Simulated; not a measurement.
**Geometry relaxation of PtWS2 (part 1 of 2)**

- system: PtWS2 (slab, 4 atoms in the cell)
- method: DFT PBE+D3(BJ), scalar-relativistic, plane waves, PAW, PAW set soft_1, spin-polarised

The input holds or restrains some coordinates. Forces given for the steps count only the free coordinates.

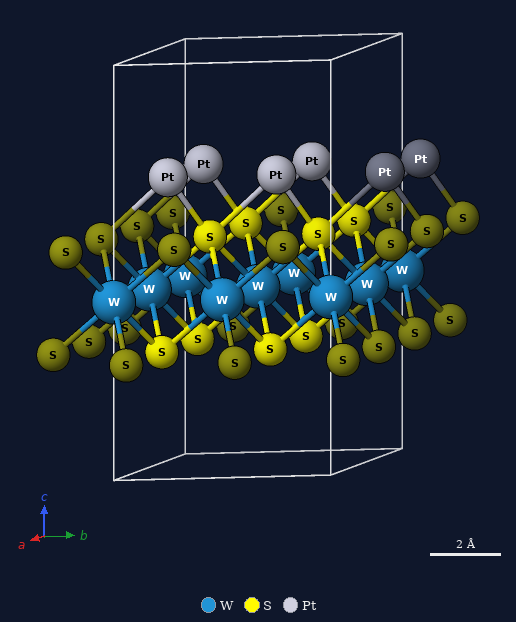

Figure 1. The starting structure (ball-and-stick view of the 2 × 2 repeat of the cell, with the vacuum cut short, seen slightly off an axis; neighbours outside the cell are drawn fainter). An atom can appear more than once, as a periodic image.

### Summary

| quantity | value |
| --- | --- |
| outcome | converged under the restraints of the input |
| electrons treated | 44 |
| free energy | −24716.0529 eV |
| work function, top face | 5.38 eV |
| work function, bottom face | 4.97 eV |
| Fermi energy | 3.037 eV |
| gap on the k-point mesh | none (metallic) |
| net moment of the cell | 0.00 μB |
| integrated absolute moment | 0.00 μB |
| final volume | 162.48 Å³ |
| work function (upper face) | 5.38 eV |
| largest force (length of the vector) at the end, held atoms and coordinates included | 1.097 eV/Å |
| hardware | 1 thread of Arm Neoverse V1, 24 GiB of memory available, shared host |
| wall time | 3.5 min |
| peak memory | 0.59 GiB |

### Remarks

Warnings of the run: some starting moments were not kept. Spin–orbit coupling is left out, which matters for Pt and W.

### The input
```yaml
crystal:
  lattice:
    - [3.1686762138, 0.0, 0.0]
    - [-1.5843381069, 2.7441540975, 0.0]
    - [0.0, 0.0, 18.685733889]
  atoms:
    - { symbol: W, position: [0.0, 0.0, 0.2993121371] }
    - { symbol: S, position: [0.3333333333, 0.6666666667, 0.3845572206] }
    - { symbol: S, position: [0.6666666667, 0.3333333333, 0.2140670537] }
    - { symbol: Pt, position: [0.5, 1.3333333333, 0.4809610661], spin: 2.0 }
basis:
  ecutwfc: 420
kpoints:
  mp_grid: { grid: [9, 9, 1] }
hamiltonian:
  xc: pbe
  pseudopotentials: { kind: paw, paw: { folder: soft_1 } }
  dispersion: d3bj
scf:
  occupations: { method: gaussian, width: 0.1 }
output:
  forces: true
  eigenvalues: true
  populations: true
magnetization:
  spin_polarized: true
relax:
  adjacent_minimum: "off"
  f_tol: 0.025
  max_steps: 16
  constraints: [{ sites: [0, 1, 2] }, { sites: [3], fix: xy }]
efield:
  axis: 3
  dipole_correction: true
  ramp_width: 0.04
```

Launched with:
```bash
dft run input.yaml --threads 1 --pin off --max-ram 3072MiB --backend cpu --events-out ev --progress --plain --runs-dir out
```

### Output
```
Engine: dft, aarch64-unknown-linux-gnu
Pseudopotentials: kind: paw
Pseudopotential: W, paw, valence charge 14, recommended cutoff 420 eV (normal), [file]
Pseudopotential: S, paw, valence charge 6, recommended cutoff 420 eV (normal), [file]
Pseudopotential: Pt, paw, valence charge 18, recommended cutoff 420 eV (normal), [file]
Functional definition: PBE
  parameter kappa = 0.804
  parameter beta = 0.06672455060314922
  exchange = pbe_x(kappa = kappa, mu = beta*pi^2/3)
  correlation = pbe_c(beta = beta)
Crystal: 4 atoms, lattice volume = 162.479 Å³
Basis set: ecut = 420 eV, 3171 PW (Γ), exchange–correlation on 48×48×250 points (8 copies of the dense FFT grid, shifted against one another)
Bands: 28, of which v1, the nominal top of the filled ones, is band 22 counted from 1 (21 counted from 0)
Symmetry: 1 space group operations
k-points: 41 of 81 (time reversal used)
Non-local potential: W, projectors of the file, l = 0: 3, l = 1: 2, l = 2: 2, l = 3: 1
Non-local potential: S, projectors of the file, l = 0: 2, l = 1: 2, l = 2: 1
Non-local potential: Pt, projectors of the file, l = 0: 3, l = 1: 2, l = 2: 2, l = 3: 1
PAW form: soft (Blöchl's): semilocal exchange-correlation on the pseudo side does not see the compensation charge
PAW one-centre angular grid: W, 590 points (default); XC on 64 Gauss nodes
PAW one-centre angular grid: S, 110 points (default); XC on 64 Gauss nodes
PAW one-centre angular grid: Pt, 590 points (default); XC on 64 Gauss nodes
Initial density: superposition of atomic densities (neutral atoms: chi_scale 0, normalization atom)
Starting moments: Σ|m| = 2 μB on 1 of 4 sites
Initial wavefunctions: pseudopotential atomic-orbital guess
Functional: x = pbe(κ = 0.804, μ = 0.2195149727645171), c = pbe(β = 0.06672455060314922)
SCF iter   1: F=—  HF=-24715.977790 eV  |F-HF|=—  |Δ(HF+E_count)|=         —  Δρ=2.32e-2 (↑2.32e-2 ↓1.69e-2)  dr2=5.70e0  dr2_m=1.95e-1  M=0.860 μB ∫|m|=0.867 μB  β_m=0.53  ethr=3.10e-3  p=-0.000 e·Å  D=-1.21e-6 V/Å  ΔV_dip=0.00 eV  dr2_dipole=1.31e0  V_vac-E_F(+/−)=5.71/5.71 eV  ⟨swp⟩=11.2  Hψ=15059  notcnv=0
Mixer restart at iter 1: flushing history
efield: sawtooth ramp at fractional position 0.8275 (placed from the atoms, in the widest stretch of the axis that holds none; the zero of the levels goes with the place), width 0.0400; the density the first Hamiltonian is built on has a dipole p = -0.000 e·Å; the dipole correction subtracts the counter field D = -1.21e-6 V/Å, which shifts the + side's vacuum level by +0.00 eV against the − side's; the planar-averaged density in the ramp window peaks in size at 4.5e-6 e/Å³
preconditioner: auto → LDOS  [metal: Δε(μ)=0.030 eV  Ē_g=8.039 eV  σ=0.100 eV  W_gap=0.16  n_scr=12 (ndim 8)  ℏωp=15.4 eV  f_vac=0.546  D(μ)=2.31/eV (n_scr^D=8)]
spin=Collinear: LDOS preconditioning applied to the charge; magnetization (m = ρ↑ − ρ↓) channel mixes plain (no charge-response kernel on spin).
SCF iter   2: F=—  HF=-24715.846342 eV  |F-HF|=—  |Δ(HF+E_count)|=   1.31e-1  Δρ=1.42e-2 (↑1.42e-2 ↓1.07e-2)  dr2=1.93e0  dr2_m=7.01e-2  M=0.700 μB ∫|m|=0.709 μB  β_m=0.52  ethr=3.10e-3  p=-0.009 e·Å  D=-9.67e-3 V/Å  ΔV_dip=0.18 eV  dr2_dipole=4.66e-1  V_vac-E_F(+/−)=5.57/5.39 eV  ⟨swp⟩=2.3  Hψ=3600  notcnv=0  defer=90
density mixer auto → msr1: a metal under ldos (density of states about μ 1.15 of a free-electron gas's, 12 screened modes)
SCF iter   3: F=—  HF=-24715.929797 eV  |F-HF|=—  |Δ(HF+E_count)|=   8.35e-2  Δρ=3.60e-3 (↑3.12e-3 ↓3.60e-3)  dr2=5.13e-2  dr2_m=8.55e-3  M=0.348 μB ∫|m|=0.391 μB  β_m=0.76  ethr=3.10e-3  p=-0.015 e·Å  D=-1.71e-2 V/Å  ΔV_dip=0.32 eV  dr2_dipole=5.65e-4  V_vac-E_F(+/−)=5.31/4.99 eV  ⟨swp⟩=2.1  Hψ=3537  notcnv=0  defer=90
SCF iter   4: F=—  HF=-24716.007063 eV  |F-HF|=—  |Δ(HF+E_count)|=         —  Δρ=3.69e-3 (↑3.69e-3 ↓3.66e-3)  dr2=1.07e-2  dr2_m=1.91e-2  M=0.077 μB ∫|m|=0.099 μB  β_m=0.76  ethr=1.16e-4  p=-0.011 e·Å  D=-1.20e-2 V/Å  ΔV_dip=0.22 eV  dr2_dipole=2.68e-3  V_vac-E_F(+/−)=5.25/5.03 eV  ⟨swp⟩=2.6  Hψ=4857  notcnv=0  defer=86
SCF iter   5: F=—  HF=-24716.004488 eV  |F-HF|=—  |Δ(HF+E_count)|=   2.58e-3  Δρ=1.67e-3 (↑1.43e-3 ↓1.67e-3)  dr2=1.94e-3  dr2_m=3.45e-3  M=0.041 μB ∫|m|=0.052 μB  β_m=0.88  ethr=2.44e-5  p=-0.013 e·Å  D=-1.45e-2 V/Å  ΔV_dip=0.27 eV  dr2_dipole=3.49e-4  V_vac-E_F(+/−)=5.25/4.98 eV  ⟨swp⟩=2.3  Hψ=3954  notcnv=0  defer=86
SCF iter   6: F=—  HF=-24716.004934 eV  |F-HF|=—  |Δ(HF+E_count)|=   4.46e-4  Δρ=4.28e-4 (↑4.28e-4 ↓4.18e-4)  dr2=1.78e-3  dr2_m=2.24e-5  M=0.007 μB ∫|m|=0.008 μB  β_m=0.74  ethr=4.42e-6  p=-0.013 e·Å  D=-1.41e-2 V/Å  ΔV_dip=0.26 eV  dr2_dipole=2.76e-5  V_vac-E_F(+/−)=5.24/4.98 eV  ⟨swp⟩=3.0  Hψ=5093  notcnv=0  defer=91
SCF iter   7: F=—  HF=-24716.004472 eV  |F-HF|=—  |Δ(HF+E_count)|=   4.62e-4  Δρ=8.46e-5 (↑7.77e-5 ↓8.46e-5)  dr2=5.31e-5  dr2_m=4.84e-6  M=0.004 μB ∫|m|=0.005 μB  β_m=0.71  ethr=4.05e-6  p=-0.013 e·Å  D=-1.43e-2 V/Å  ΔV_dip=0.27 eV  dr2_dipole=4.93e-6  V_vac-E_F(+/−)=5.24/4.97 eV  ⟨swp⟩=2.2  Hψ=3636  notcnv=0  defer=91
SCF iter   8: F=—  HF=-24716.004471 eV  |F-HF|=—  |Δ(HF+E_count)|=   8.71e-7  Δρ=4.95e-5 (↑3.92e-5 ↓4.95e-5)  dr2=2.14e-6  dr2_m=2.60e-6  M=0.003 μB ∫|m|=0.004 μB  β_m=0.80  ethr=1.21e-7  p=-0.013 e·Å  D=-1.44e-2 V/Å  ΔV_dip=0.27 eV  dr2_dipole=4.54e-8  V_vac-E_F(+/−)=5.24/4.97 eV  ⟨swp⟩=3.0  Hψ=4906  notcnv=0  defer=91
SCF iter   9: F=—  HF=-24716.004475 eV  |F-HF|=—  |Δ(HF+E_count)|=   3.95e-6  Δρ=1.11e-5 (↑7.80e-6 ↓1.11e-5)  dr2=7.46e-7  dr2_m=8.34e-8  M=0.000 μB ∫|m|=0.001 μB  β_m=0.80  ethr=4.87e-9  p=-0.013 e·Å  D=-1.43e-2 V/Å  ΔV_dip=0.27 eV  dr2_dipole=1.01e-7  V_vac-E_F(+/−)=5.24/4.97 eV  ⟨swp⟩=3.2  Hψ=5534  notcnv=0  defer=91
SCF iter  10: F=—  HF=-24716.004475 eV  |F-HF|=—  |Δ(HF+E_count)|=   1.01e-7  Δρ=3.36e-6 (↑3.36e-6 ↓3.02e-6)  dr2=2.97e-8  dr2_m=1.22e-8  M=0.000 μB ∫|m|=0.000 μB  β_m=0.85  ethr=1.69e-9  p=-0.013 e·Å  D=-1.43e-2 V/Å  ΔV_dip=0.27 eV  dr2_dipole=5.73e-9  V_vac-E_F(+/−)=5.24/4.97 eV  ⟨swp⟩=2.3  Hψ=3504  notcnv=0  defer=91
SCF iter  11: F=-24716.004475 eV  HF=-24716.004475 eV  |F-HF|=4.95e-9  |Δ(HF+E_count)|=   3.32e-8  Δρ=1.35e-6 (↑1.35e-6 ↓1.17e-6)  dr2=7.21e-9  dr2_m=1.91e-9  M=0.000 μB ∫|m|=0.000 μB  ethr=6.76e-11  p=-0.013 e·Å  D=-1.43e-2 V/Å  ΔV_dip=0.27 eV  dr2_dipole=2.10e-9  V_vac-E_F(+/−)=5.24/4.97 eV  ⟨swp⟩=10.2  Hψ=10734  notcnv=0
WARN: the starting moments were not kept: the SCF closed with an absolute magnetisation of 1.0e-4 μB, where they sum to 2 μB in size (1 site). That is at most 0.1 of that sum. Measured as dr2_m measures the in/out step, that magnetisation stands 1.1e-9 eV from none, at or under the dr2_threshold of 1.6e-5 eV: it is no larger than a step whose dr2_m would equal this threshold. The system may hold no moment; this SCF shows only that its start led to no more than that. To try another start: raise the starting moments (crystal.atoms[].spin, magnetization.per_species, magnetization.initial_magnetization, or on a non-collinear deck that types none of these the spinor_matrix: blocks that start its atoms; where the total moment is fixed, keep their sum and leave initial_magnetization as it is; typed ones take the place of any that the run laid by itself, positive ones on a crystal's lanthanoids without a Hubbard term where scf.initial_density.shell_occupations: [] is typed) or, if the notice of its spin-set hold's release reads "site moments contracting" or "site moments show no strong build", lengthen the hold (scf.mixing.spin_hold: { on: { confirm: 4 } }). Each may lead to a state that holds a moment. A second SCF, from the converged charge density, with the starting moments and any scf.initial_density.shell_occupations laid on it anew, would have followed, and was not run: the deck does not ask for one (magnetization.retry_lost_moments is false, the default). To let it run, set magnetization.retry_lost_moments: true and run the deck again, where that key's refused combinations let it; where memory then withholds it, that run's warning says so.
SCF 1 converged in 11 iterations: F = -24716.004475 eV  dr2 = 7.21e-9
  greatest PAW one-centre occupation: 1.000 electrons in one spin orbital (limit 2), on the Pt atom at site 3 (counted from 0), in its partial waves of l = 0
relax step   1: F+E_penalty+E_count = -24716.00447545 eV  Δ(F+E_penalty+E_count) = +0.000e0 eV  max|allowed force component| = 7.715e-1 eV/Å  Δτ_max = 0.0000 Å  (11 SCF iters, dr2 threshold 1.56e-5 eV, accepted)
Initial density: handed on by an earlier stage of this run
Starting moments: Σ|m| = 2 μB on 1 of 4 sites; this step starts from the density that it was given
Initial wavefunctions: those handed on with the density
iter 1 solved again at ethr=7.80e-5 eV; its pass at ethr=3.10e-3 eV (dr2=3.43e-2 eV) is discarded
SCF iter   1: F=—  HF=-24716.030954 eV  |F-HF|=—  |Δ(HF+E_count)|=         —  Δρ=4.39e-3 (↑4.39e-3 ↓4.16e-3)  dr2=3.89e-2  dr2_m=2.35e-2  M=0.010 μB ∫|m|=0.038 μB  β_m=0.30  ethr=7.80e-5  p=-0.013 e·Å  D=-1.43e-2 V/Å  ΔV_dip=0.27 eV  dr2_dipole=1.25e-2  V_vac-E_F(+/−)=5.26/5.00 eV  ⟨swp⟩=2.0  Hψ=8370  notcnv=0  defer=94
efield: sawtooth ramp at fractional position 0.8275 (handed on by an earlier solve), width 0.0400; the density the first Hamiltonian is built on has a dipole p = -0.013 e·Å; the dipole correction subtracts the counter field D = -1.43e-2 V/Å, which shifts the + side's vacuum level by +0.27 eV against the − side's; the planar-averaged density in the ramp window peaks in size at 8.4e-6 e/Å³
preconditioner: auto → LDOS  [metal: Δε(μ)=0.041 eV  Ē_g=7.711 eV  σ=0.100 eV  W_gap=0.23  n_scr=12 (ndim 8)  ℏωp=15.4 eV  f_vac=0.546  D(μ)=2.96/eV (n_scr^D=10)]
spin=Collinear: LDOS preconditioning applied to the charge; magnetization (m = ρ↑ − ρ↓) channel mixes plain (no charge-response kernel on spin).
SCF iter   2: F=—  HF=-24716.035648 eV  |F-HF|=—  |Δ(HF+E_count)|=   4.69e-3  Δρ=3.11e-3 (↑3.11e-3 ↓2.97e-3)  dr2=1.88e-2  dr2_m=1.20e-2  M=0.009 μB ∫|m|=0.032 μB  β_m=0.65  ethr=7.80e-5  p=-0.014 e·Å  D=-1.51e-2 V/Å  ΔV_dip=0.28 eV  dr2_dipole=6.42e-3  V_vac-E_F(+/−)=5.27/4.99 eV  ⟨swp⟩=1.0  Hψ=2298  notcnv=0  defer=94
density mixer auto → msr1: a metal under ldos (density of states about μ 1.15 of a free-electron gas's, 12 screened modes)
SCF iter   3: F=—  HF=-24716.041410 eV  |F-HF|=—  |Δ(HF+E_count)|=   5.76e-3  Δρ=2.04e-4 (↑2.04e-4 ↓1.97e-4)  dr2=1.90e-4  dr2_m=4.80e-5  M=0.005 μB ∫|m|=0.011 μB  β_m=0.69  ethr=4.28e-5  p=-0.016 e·Å  D=-1.78e-2 V/Å  ΔV_dip=0.33 eV  dr2_dipole=5.39e-5  V_vac-E_F(+/−)=5.30/4.97 eV  ⟨swp⟩=2.0  Hψ=2778  notcnv=0  defer=94
SCF iter   4: F=—  HF=-24716.041608 eV  |F-HF|=—  |Δ(HF+E_count)|=   1.98e-4  Δρ=9.16e-5 (↑7.40e-5 ↓9.16e-5)  dr2=3.01e-5  dr2_m=8.35e-6  M=0.003 μB ∫|m|=0.005 μB  β_m=0.83  ethr=4.31e-7  p=-0.016 e·Å  D=-1.80e-2 V/Å  ΔV_dip=0.34 eV  dr2_dipole=1.23e-5  V_vac-E_F(+/−)=5.30/4.97 eV  ⟨swp⟩=2.4  Hψ=4229  notcnv=0  defer=94
SCF iter   5: F=—  HF=-24716.041654 eV  |F-HF|=—  |Δ(HF+E_count)|=   4.57e-5  Δρ=5.16e-5 (↑5.16e-5 ↓4.20e-5)  dr2=6.40e-5  dr2_m=9.17e-7  M=0.001 μB ∫|m|=0.002 μB  β_m=0.70  ethr=6.84e-8  p=-0.016 e·Å  D=-1.84e-2 V/Å  ΔV_dip=0.34 eV  dr2_dipole=1.91e-5  V_vac-E_F(+/−)=5.31/4.97 eV  ⟨swp⟩=2.9  Hψ=4453  notcnv=0  defer=94
SCF iter   6: F=—  HF=-24716.041654 eV  |F-HF|=—  |Δ(HF+E_count)|=   5.58e-7  Δρ=4.60e-5 (↑4.60e-5 ↓3.65e-5)  dr2=6.81e-5  dr2_m=3.23e-7  M=0.001 μB ∫|m|=0.001 μB  β_m=0.60  ethr=6.84e-8  p=-0.016 e·Å  D=-1.83e-2 V/Å  ΔV_dip=0.34 eV  dr2_dipole=1.97e-5  V_vac-E_F(+/−)=5.31/4.97 eV  ⟨swp⟩=1.1  Hψ=2301  notcnv=0  defer=94
iter 7 did not close the SCF: its close was put off for a magnetic moment that had not settled (scf_convergence_deferred on its scf_iter line)
SCF iter   7: F=-24716.041642 eV  HF=-24716.041653 eV  |F-HF|=1.08e-5  |Δ(HF+E_count)|=   1.42e-6  Δρ=1.84e-5 (↑1.84e-5 ↓1.32e-5)  dr2=8.91e-6  dr2_m=8.47e-8  M=0.001 μB ∫|m|=0.001 μB  β_m=0.68  ethr=6.84e-8  p=-0.016 e·Å  D=-1.83e-2 V/Å  ΔV_dip=0.34 eV  dr2_dipole=2.55e-6  V_vac-E_F(+/−)=5.31/4.97 eV  ⟨swp⟩=11.3  Hψ=9906  notcnv=0
SCF iter   8: F=-24716.041650 eV  HF=-24716.041653 eV  |F-HF|=3.19e-6  |Δ(HF+E_count)|=   1.62e-7  Δρ=9.34e-6 (↑9.34e-6 ↓7.89e-6)  dr2=2.60e-6  dr2_m=9.03e-9  M=0.000 μB ∫|m|=0.000 μB  ethr=2.03e-8  p=-0.016 e·Å  D=-1.83e-2 V/Å  ΔV_dip=0.34 eV  dr2_dipole=6.88e-7  V_vac-E_F(+/−)=5.31/4.97 eV  ⟨swp⟩=3.6  Hψ=6548  notcnv=0
the starting moments were not kept: the SCF closed with an absolute magnetisation of 2.8e-4 μB, where they sum to 2 μB in size (1 site). That is at most 0.1 of that sum. Measured as dr2_m measures the in/out step, that magnetisation stands 1.0e-8 eV from none, at or under the dr2_threshold of 3.7e-5 eV: it is no larger than a step whose dr2_m would equal this threshold.
SCF 2 converged in 8 iterations: F = -24716.041650 eV  dr2 = 2.60e-6
relax step   2: F+E_penalty+E_count = -24716.04164989 eV  Δ(F+E_penalty+E_count) = -3.717e-2 eV  max|allowed force component| = 3.414e-1 eV/Å  Δτ_max = 0.0678 Å  (8 SCF iters, dr2 threshold 3.72e-5 eV, accepted)
```
